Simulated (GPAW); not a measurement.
# Work function of 1T-NiSe2 monolayer at several levels

How far do functional and basis move the work function of 1T-NiSe2 monolayer?

Main program and level: GPAW 26.7.0; GPAW, PAW setups; layer in a repeated cell with vacuum, relaxation of atoms and in-plane cell, in the first sound run; inputs show where later runs differ.

### Step 1. The structure

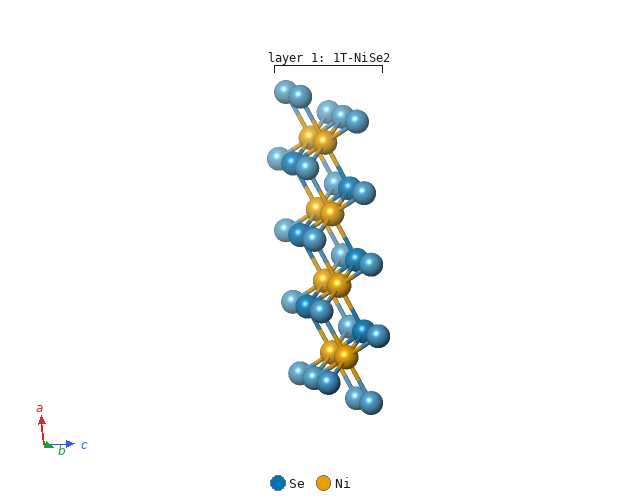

The starting structure, seen from the side, with the c axis across the page (selenium blue, nickel orange). 3×1×1 cells are drawn. Some periodic images of atoms are drawn too.

The cell holds 3 atoms: 2 Se and 1 Ni. Its edges and angles: a = 3.550 Å, b = 3.550 Å, c = 20.241 Å, α = 90.0°, β = 90.0°, γ = 120.0°. Vacuum lies along c.

### Step 2. Relaxation

Forces are removed first; all later runs use this geometry.

Input file run.py:

```python
import json
import numpy as np
from ase import Atoms
from ase.filters import FrechetCellFilter
from ase.optimize import BFGS
from gpaw import GPAW, PW

slab = Atoms(
    ['Se', 'Ni', 'Se'],
    positions=[
        [1.77500, 1.02480, 9.00000],
        [0.00000, 0.00000, 10.12074],
        [-0.00000, 2.04959, 11.24148]],
    cell=[[3.55, 0.0, 0.0], [-1.775, 3.07439, 0.0], [0.0, 0.0, 20.2415]],
    pbc=[True, True, True])

slab.calc = GPAW(mode=PW(600), xc='PBE', kpts={'size': (9, 9, 1), 'gamma': True},
                 occupations={'name': 'fermi-dirac', 'width': 0.05}, nbands='160%',
                 convergence={'density': 1e-05}, maxiter=200,
                 symmetry={'tolerance': 1e-3}, txt='slab.txt')
result = {}
# The in-plane cell is free; stress needs a cell that repeats along all three vectors
path = []
opt = BFGS(FrechetCellFilter(slab, mask=[1, 1, 0, 0, 0, 1]), maxstep=0.2)
opt.attach(lambda: path.append((slab.get_potential_energy(), slab.positions.tolist(), slab.get_forces().tolist())))
result['relaxed'] = bool(opt.run(fmax=0.02, steps=45))
result['path'] = path
result['cell'] = slab.cell.tolist()
print('in-plane lattice', slab.cell.cellpar().round(4)[[0, 1, 5]])
energy = slab.get_potential_energy()
fermi = slab.calc.get_fermi_level()
v = slab.calc.get_electrostatic_potential().mean((0, 1)) - fermi
n = slab.calc.get_pseudo_density().mean((0, 1))
L = slab.cell[2, 2]
z = np.arange(len(v)) * L / len(v)
low, high = slab.positions[:, 2].min(), slab.positions[:, 2].max()
below, above = np.interp([low - 6.8, high + 6.8], z, v)
slopes = [np.interp(x, z, np.gradient(v, z)) for x in (low - 6.8, high + 6.8)]
eps = np.array([[slab.calc.get_eigenvalues(k, s) for k in range(len(slab.calc.get_ibz_k_points()))]
                for s in range(slab.calc.get_number_of_spins())]) - fermi
top, bottom = eps[eps < 0].max(), eps[eps > 0].min()
dipole = slab.get_dipole_moment()[2]
print(f'energy {energy:.4f} eV, Fermi level {fermi:.4f} eV, dipole {dipole:.5f} e A')
print(f'potential 6.8 A off the faces, from the Fermi level: lower {below:.4f} eV, upper {above:.4f} eV')
print(f'slope of the potential there: lower {slopes[0]:.5f}, upper {slopes[1]:.5f} eV/A')
print(f'nearest levels on the mesh: {top:.4f} and {bottom:.4f} eV')
print('magnetic moment', round(slab.get_magnetic_moment(), 3))
result.update(energy=energy, fermi=fermi, dipole=dipole, below=below, above=above, slopes=slopes, edges=[top, bottom],
              z=z.tolist(), v=v.tolist(), n=n.tolist(), positions=slab.positions.tolist(),
              forces=slab.get_forces(apply_constraint=False).tolist(), moments=slab.get_magnetic_moments().tolist())
json.dump(result, open('result.json', 'w'))
```

Command:

```sh
OMP_NUM_THREADS=1 OPENBLAS_NUM_THREADS=1 python run.py
```

The program printed:

```text
Step          Energy          fmax
BFGS:    0      -14.833905        1.424499
BFGS:    1      -14.899055        1.077530
BFGS:    2      -14.981337        0.244179
BFGS:    3      -14.985184        0.236377
BFGS:    4      -14.989415        0.264440
BFGS:    5      -14.995038        0.224918
BFGS:    6      -14.999152        0.112060
BFGS:    7      -15.000355        0.034967
BFGS:    8      -15.000469        0.005305
in-plane lattice [  3.5395   3.5395 120.    ]
energy -14.9986 eV, Fermi level -1.9108 eV, dipole -0.00003 e A
potential 6.8 A off the faces, from the Fermi level: lower 4.9722 eV, upper 4.9729 eV
slope of the potential there: lower -0.00015, upper -0.00016 eV/A
nearest levels on the mesh: -0.0671 and 0.1391 eV
magnetic moment 0.0
```

Wall time 5.1 min (1 thread of Arm Neoverse V2, shared host); peak memory 0.44 GiB.

This run has no spin polarisation, although Ni can carry a moment.

This step gave:

```yaml
dipole_along_the_normal: -3.24e-5 e·Å
levels_nearest_the_fermi_level_on_the_mesh: -0.06706, 0.1391 eV from the Fermi level
```

The electrostatic potential energy of an electron (without an applied field's), less the Fermi level, planar mean by z:

| z (Å) | electrostatic potential energy of an electron (without an applied field's), less the Fermi level, planar mean (eV) |
| --- | --- |
| 0 | 4.97 |
| 1 | 4.97 |
| 2 | 4.97 |
| 3 | 4.97 |
| 4 | 4.97 |
| 5 | 4.97 |
| 6 | 4.96 |
| 7 | 4.77 |
| 8 | 1.35 |
| 9 | -16.7 |
| 10 | -8.84 |
| 11 | -10.9 |
| 12 | -2.16 |
| 13 | 4.57 |
| 14 | 4.95 |
| 15 | 4.97 |
| 16 | 4.97 |
| 17 | 4.97 |
| 18 | 4.97 |
| 19 | 4.97 |
| 20 | 4.97 |

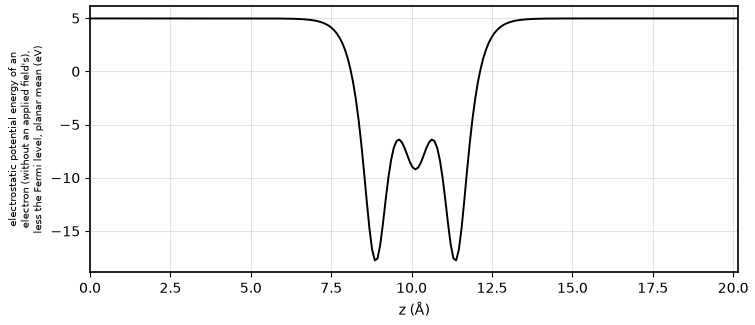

Electrostatic potential energy of an electron (without an applied field's), less the Fermi level, planar mean, plotted against z.

Pseudo valence density, planar mean against z:

| z (Å) | pseudo valence density, planar mean (e/Å³) |
| --- | --- |
| 4 | 2.2e-6 |
| 6 | 5.5e-4 |
| 8 | 0.159 |
| 10 | 1.78 |
| 12 | 0.264 |
| 14 | 0.00105 |
| 16 | 5.8e-6 |

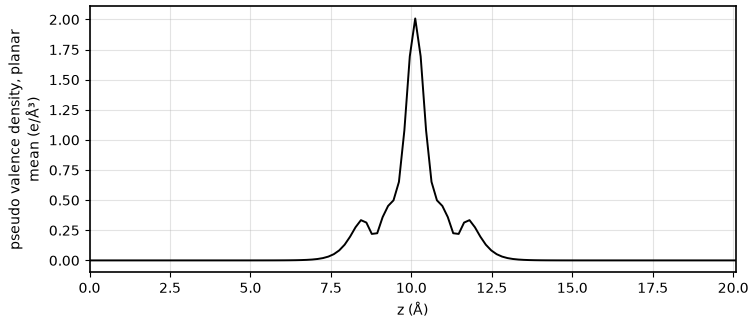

Pseudo valence density, planar mean against z.

The relaxation lowered the energy of the cell by 0.166 eV (energies extrapolated to zero smearing; the optimiser's log prints free energies). The largest force left on a free atom is 0.0053 eV/Å.

### Step 3. Plane waves, PBE

The work function is the vacuum plateau of the electrostatic potential less the Fermi level; a dipole layer lets the two faces have plateaus of their own.

This step: GPAW, PAW setups; slab in vacuum (GPAW 26.7.0).

The cell differs from the one that the last finished run ended in (c 20.241 → 20.495 Å).

Changes to run.py since step 2:

```diff
@@ -3,4 +3,2 @@
 from ase import Atoms
-from ase.filters import FrechetCellFilter
-from ase.optimize import BFGS
 from gpaw import GPAW, PW
@@ -10,21 +8,14 @@
     positions=[
-        [1.77500, 1.02480, 9.00000],
-        [0.00000, 0.00000, 10.12074],
-        [-0.00000, 2.04959, 11.24148]],
-    cell=[[3.55, 0.0, 0.0], [-1.775, 3.07439, 0.0], [0.0, 0.0, 20.2415]],
-    pbc=[True, True, True])
+        [1.76973, 1.02176, 9.00000],
+        [-0.00000, -0.00000, 10.24768],
+        [0.00000, 2.04351, 11.49535]],
+    cell=[[3.53947, 0.0, 0.0], [-1.76973, 3.06527, 0.0], [0.0, 0.0, 20.4954]],
+    pbc=[True, True, False])
 
-slab.calc = GPAW(mode=PW(600), xc='PBE', kpts={'size': (9, 9, 1), 'gamma': True},
+slab.calc = GPAW(mode=PW(400), xc='PBE', kpts={'size': (9, 9, 1), 'gamma': True},
                  occupations={'name': 'fermi-dirac', 'width': 0.05}, nbands='160%',
                  convergence={'density': 1e-05}, maxiter=200,
+                 poissonsolver={'dipolelayer': 'xy'},
                  symmetry={'tolerance': 1e-3}, txt='slab.txt')
 result = {}
-# The in-plane cell is free; stress needs a cell that repeats along all three vectors
-path = []
-opt = BFGS(FrechetCellFilter(slab, mask=[1, 1, 0, 0, 0, 1]), maxstep=0.2)
-opt.attach(lambda: path.append((slab.get_potential_energy(), slab.positions.tolist(), slab.get_forces().tolist())))
-result['relaxed'] = bool(opt.run(fmax=0.02, steps=45))
-result['path'] = path
-result['cell'] = slab.cell.tolist()
-print('in-plane lattice', slab.cell.cellpar().round(4)[[0, 1, 5]])
 energy = slab.get_potential_energy()
```

The program printed:

```text
energy -14.9414 eV, Fermi level -1.9488 eV, dipole -0.00024 e A
potential 6.8 A off the faces, from the Fermi level: lower 4.9696 eV, upper 4.9771 eV
slope of the potential there: lower -0.00003, upper 0.00003 eV/A
nearest levels on the mesh: -0.0685 and 0.1403 eV
magnetic moment 0.0
```

Elapsed: 25 s, on 1 thread; peak memory 0.2 GiB.

This step gave:

```
dipole along the normal                    : -2.44e-4 e·Å
levels nearest the Fermi level on the mesh : -0.06850, 0.1403 eV from the Fermi level
upper work function                        : 4.977 eV
lower work function                        : 4.970 eV
```

Table of electrostatic potential energy of an electron (without an applied field's), less the Fermi level, planar mean by z:

| z (Å) | electrostatic potential energy of an electron (without an applied field's), less the Fermi level, planar mean (eV) |
| --- | --- |
| 0 | 4.97 |
| 1 | 4.97 |
| 2 | 4.97 |
| 3 | 4.97 |
| 4 | 4.97 |
| 5 | 4.97 |
| 6 | 4.96 |
| 7 | 4.82 |
| 8 | 2.46 |
| 9 | -17.6 |
| 10 | -7.95 |
| 11 | -8.25 |
| 12 | -5.05 |
| 13 | 4.39 |
| 14 | 4.94 |
| 15 | 4.97 |
| 16 | 4.98 |
| 17 | 4.98 |
| 18 | 4.98 |
| 19 | 4.98 |
| 20 | 4.98 |

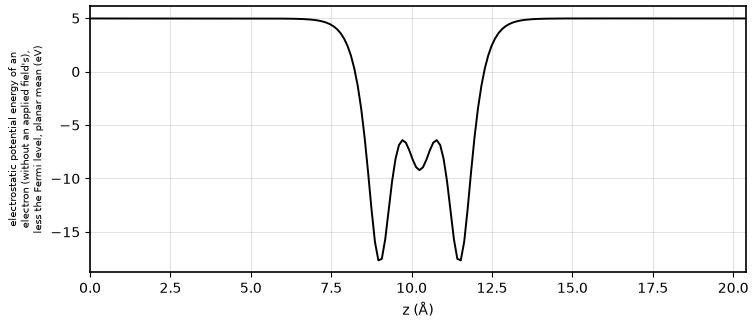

Electrostatic potential energy of an electron (without an applied field's), less the Fermi level, planar mean, plotted against z.

The pseudo valence density, planar mean oscillates, so the rows of the table below give means over windows of 2 Å about each position, cut where the curve ends. Its maxima inside the range that stand out by 2 % of the span (Å: e/Å³): 8.5: 0.330, 10.2: 2.01, 12.0: 0.330. Its minima: 9.0: 0.200, 11.5: 0.200.

Table of pseudo valence density, planar mean by z; means over each step:

| z (Å) | pseudo valence density, planar mean (e/Å³) |
| --- | --- |
| 4 | 5.3e-6 |
| 6 | 0.00117 |
| 8 | 0.144 |
| 10 | 0.913 |
| 12 | 0.228 |
| 14 | 0.00486 |
| 16 | 1.9e-5 |

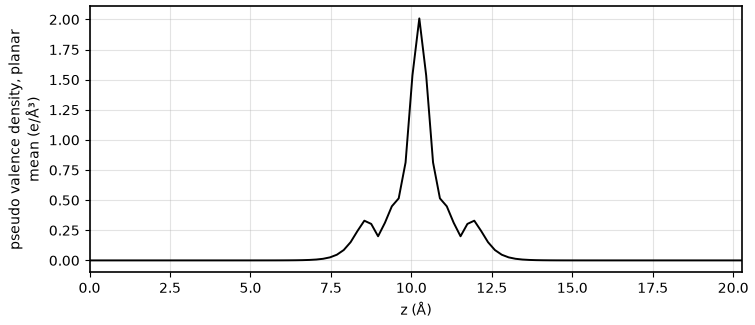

Pseudo valence density, planar mean against z.

The potential is flat to 3.5e-5 eV/Å where it is read, so the vacuum is wide enough.

### Step 4. Self-consistent run: xc = "LDA"

The same geometry under LDA, to see how far the functional moves the levels against the vacuum.

Changes to run.py since step 3:

```diff
@@ -14,3 +14,3 @@
 
-slab.calc = GPAW(mode=PW(400), xc='PBE', kpts={'size': (9, 9, 1), 'gamma': True},
+slab.calc = GPAW(mode=PW(400), xc='LDA', kpts={'size': (9, 9, 1), 'gamma': True},
                  occupations={'name': 'fermi-dirac', 'width': 0.05}, nbands='160%',
```

The program printed:

```text
energy -17.2466 eV, Fermi level -2.2325 eV, dipole -0.00024 e A
potential 6.8 A off the faces, from the Fermi level: lower 5.2360 eV, upper 5.2435 eV
slope of the potential there: lower -0.00004, upper 0.00004 eV/A
nearest levels on the mesh: -0.0403 and 0.1154 eV
magnetic moment 0.0
```

Wall time 25 s (1 thread); peak memory 0.19 GiB.

Numbers from this step:

```yaml
dipole_along_the_normal: -2.42e-4 e·Å
levels_nearest_the_fermi_level_on_the_mesh: -0.04033, 0.1154 eV from the Fermi level
upper_work_function: 5.244 eV
lower_work_function: 5.236 eV
```

Electrostatic potential energy of an electron (without an applied field's), less the Fermi level, planar mean against z:

| z (Å) | electrostatic potential energy of an electron (without an applied field's), less the Fermi level, planar mean (eV) |
| --- | --- |
| 0 | 5.24 |
| 2 | 5.24 |
| 4 | 5.24 |
| 6 | 5.23 |
| 8 | 2.72 |
| 10 | -7.57 |
| 12 | -4.75 |
| 14 | 5.21 |
| 16 | 5.24 |
| 18 | 5.24 |
| 20 | 5.24 |

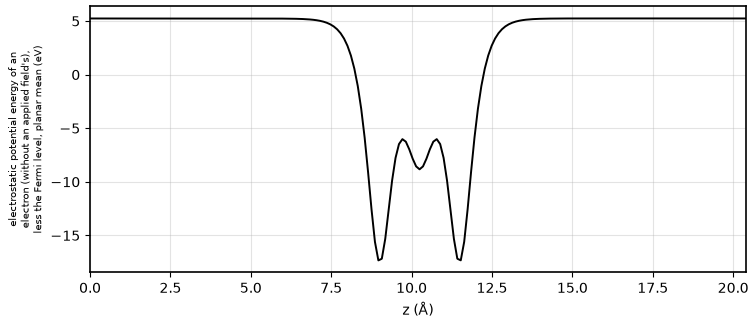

Electrostatic potential energy of an electron (without an applied field's), less the Fermi level, planar mean, plotted against z.

The pseudo valence density, planar mean oscillates, so the rows of the table below give means over windows of 1 Å about each position, cut where the curve ends. Its maxima inside the range that stand out by 2 % of the span (Å: e/Å³): 8.5: 0.330, 10.2: 2.01, 12.0: 0.330. Its minima: 9.0: 0.199, 11.5: 0.199.

Pseudo valence density, planar mean against z; means over each step:

| z (Å) | pseudo valence density, planar mean (e/Å³) |
| --- | --- |
| 5 | 3.3e-5 |
| 6 | 5.4e-4 |
| 7 | 0.00939 |
| 8 | 0.138 |
| 9 | 0.320 |
| 10 | 1.25 |
| 11 | 0.579 |
| 12 | 0.246 |
| 13 | 0.0398 |
| 14 | 0.00218 |
| 15 | 1.3e-4 |

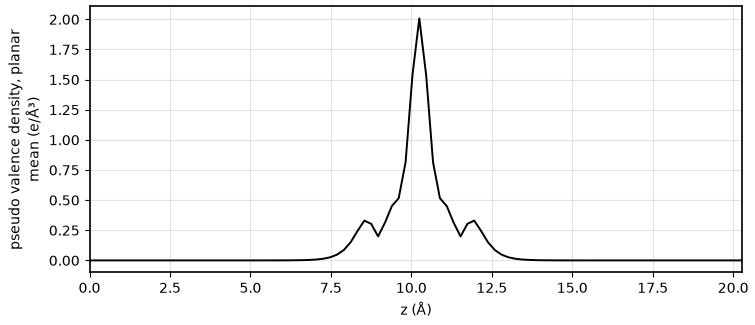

Pseudo valence density, planar mean, plotted against z.

Force by atom:

| atom | x (eV/Å) | y (eV/Å) | z (eV/Å) | size |
| --- | --- | --- | --- | --- |
| Se1 | 0.000 | 0.000 | 0.744 | 0.744 |
| Ni2 | 0.000 | 0.000 | 0.000 | 0.000 |
| Se3 | 0.000 | 0.000 | -0.744 | 0.744 |

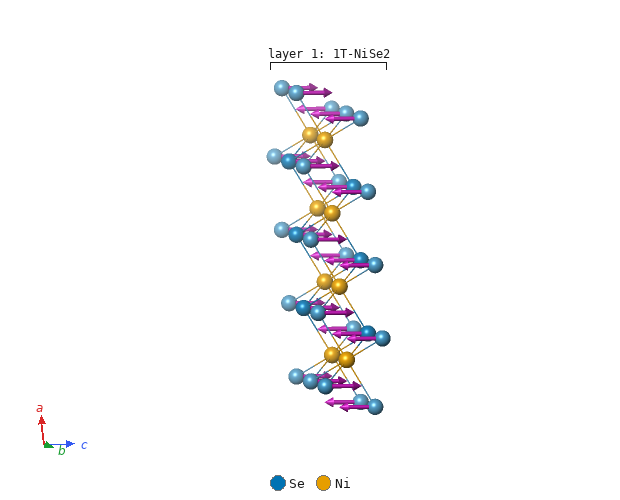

Force as arrows, the longest 0.744 eV/Å. 3×1×1 cells are drawn. Some periodic images of atoms are drawn too.

The upper face's work function is 5.244 eV, against 4.977 eV in the first plane-wave PBE run at this geometry.

### Step 5. Self-consistent run: xc = "RPBE"

The same geometry under RPBE, to see how far the functional moves the levels against the vacuum.

Changes to run.py since step 4:

```diff
@@ -14,3 +14,3 @@
 
-slab.calc = GPAW(mode=PW(400), xc='LDA', kpts={'size': (9, 9, 1), 'gamma': True},
+slab.calc = GPAW(mode=PW(400), xc='RPBE', kpts={'size': (9, 9, 1), 'gamma': True},
                  occupations={'name': 'fermi-dirac', 'width': 0.05}, nbands='160%',
```

The program printed:

```text
energy -13.8272 eV, Fermi level -1.8450 eV, dipole -0.00024 e A
potential 6.8 A off the faces, from the Fermi level: lower 4.8682 eV, upper 4.8757 eV
slope of the potential there: lower -0.00003, upper 0.00003 eV/A
nearest levels on the mesh: -0.0826 and 0.1531 eV
magnetic moment 0.0
```

Wall time 26 s (1 thread); peak memory 0.2 GiB.

This step gave:

| Property | Result |
| --- | --- |
| dipole along the normal | -2.44e-4 e·Å |
| levels nearest the Fermi level on the mesh | -0.08258, 0.1531 eV from the Fermi level |
| upper work function | 4.876 eV |
| lower work function | 4.868 eV |

The upper face's work function is 4.876 eV, against 4.977 eV in the first plane-wave PBE run at this geometry.

### Step 6. OptPBE vdW: xc = "optPBE-vdW"

The same geometry under optPBE-vdW, to see how far the functional moves the levels against the vacuum (the van der Waals functionals take revPBE setups).

Changes to run.py since step 5:

```diff
@@ -14,3 +14,3 @@
 
-slab.calc = GPAW(mode=PW(400), xc='RPBE', kpts={'size': (9, 9, 1), 'gamma': True},
+slab.calc = GPAW(mode=PW(400), xc='optPBE-vdW', kpts={'size': (9, 9, 1), 'gamma': True},
                  occupations={'name': 'fermi-dirac', 'width': 0.05}, nbands='160%',
```

The program printed:

```text
energy -48.6172 eV, Fermi level -2.1448 eV, dipole -0.00024 e A
potential 6.8 A off the faces, from the Fermi level: lower 5.2185 eV, upper 5.2260 eV
slope of the potential there: lower -0.00004, upper 0.00004 eV/A
nearest levels on the mesh: -0.0554 and 0.1258 eV
magnetic moment 0.0
```

Wall time 34 s (1 thread); peak memory 0.35 GiB.

Numbers from this step:

- dipole along the normal: -2.43e-4 e·Å
- levels nearest the Fermi level on the mesh: -0.05541, 0.1258 eV from the Fermi level
- upper work function: 5.226 eV
- lower work function: 5.219 eV

Table of electrostatic potential energy of an electron (without an applied field's), less the Fermi level, planar mean by z:

| z (Å) | electrostatic potential energy of an electron (without an applied field's), less the Fermi level, planar mean (eV) |
| --- | --- |
| 0 | 5.22 |
| 2 | 5.22 |
| 4 | 5.22 |
| 6 | 5.21 |
| 8 | 2.58 |
| 10 | -7.94 |
| 12 | -4.98 |
| 14 | 5.18 |
| 16 | 5.23 |
| 18 | 5.23 |
| 20 | 5.23 |

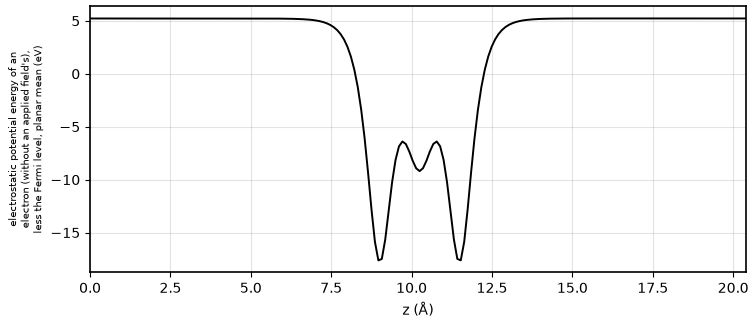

Electrostatic potential energy of an electron (without an applied field's), less the Fermi level, planar mean, plotted against z.

The upper face's work function is 5.226 eV, against 4.977 eV in the first plane-wave PBE run at this geometry.

### Step 7. Self-consistent run: xc = "vdW-DF2"

The same geometry under vdW-DF2, to see how far the functional moves the levels against the vacuum (the van der Waals functionals take revPBE setups).

Changes to run.py since step 6:

```diff
@@ -14,3 +14,3 @@
 
-slab.calc = GPAW(mode=PW(400), xc='optPBE-vdW', kpts={'size': (9, 9, 1), 'gamma': True},
+slab.calc = GPAW(mode=PW(400), xc='vdW-DF2', kpts={'size': (9, 9, 1), 'gamma': True},
                  occupations={'name': 'fermi-dirac', 'width': 0.05}, nbands='160%',
```

The program printed:

```text
energy -200.7764 eV, Fermi level -2.2529 eV, dipole -0.00024 e A
potential 6.8 A off the faces, from the Fermi level: lower 5.3860 eV, upper 5.3935 eV
slope of the potential there: lower -0.00009, upper 0.00009 eV/A
nearest levels on the mesh: -0.0490 and 0.1172 eV
magnetic moment 0.0
```

Run time: 30 s. Hardware: 1 thread; peak memory 0.35 GiB.

Numbers from this step:

```
dipole along the normal                    : -2.44e-4 e·Å
levels nearest the Fermi level on the mesh : -0.04904, 0.1172 eV from the Fermi level
upper work function                        : 5.393 eV
lower work function                        : 5.386 eV
```

The upper face's work function is 5.393 eV, against 4.977 eV in the first plane-wave PBE run at this geometry.

### Step 8. Self-consistent run: xc = "revPBE"

The same geometry under revPBE, to see how far the functional moves the levels against the vacuum.

Changes to run.py since step 7:

```diff
@@ -14,3 +14,3 @@
 
-slab.calc = GPAW(mode=PW(400), xc='vdW-DF2', kpts={'size': (9, 9, 1), 'gamma': True},
+slab.calc = GPAW(mode=PW(400), xc='revPBE', kpts={'size': (9, 9, 1), 'gamma': True},
                  occupations={'name': 'fermi-dirac', 'width': 0.05}, nbands='160%',
```

The program printed:

```text
energy -13.9906 eV, Fermi level -1.8497 eV, dipole -0.00024 e A
potential 6.8 A off the faces, from the Fermi level: lower 4.8643 eV, upper 4.8718 eV
slope of the potential there: lower -0.00003, upper 0.00003 eV/A
nearest levels on the mesh: -0.0808 and 0.1520 eV
magnetic moment 0.0
```

It took 27 s on 1 thread; peak memory 0.2 GiB.

Numbers from this step:

| Property | Result |
| --- | --- |
| levels nearest the Fermi level on the mesh | -0.08078, 0.1520 eV from the Fermi level |
| upper work function | 4.872 eV |
| lower work function | 4.864 eV |

The upper face's work function is 4.872 eV, against 4.977 eV in the first plane-wave PBE run at this geometry.

(Part 1 of 2 ends here.)

[Logs are printed without paths, hosts, clocks, repeated set-up lines and the standing remarks that a program may print on its own settings, such as how far it seeks lower states.]

[Hosts, paths, dates, database ids (printed as entryN), source tags and the programs' standing remarks are cut or masked in the printed files.]
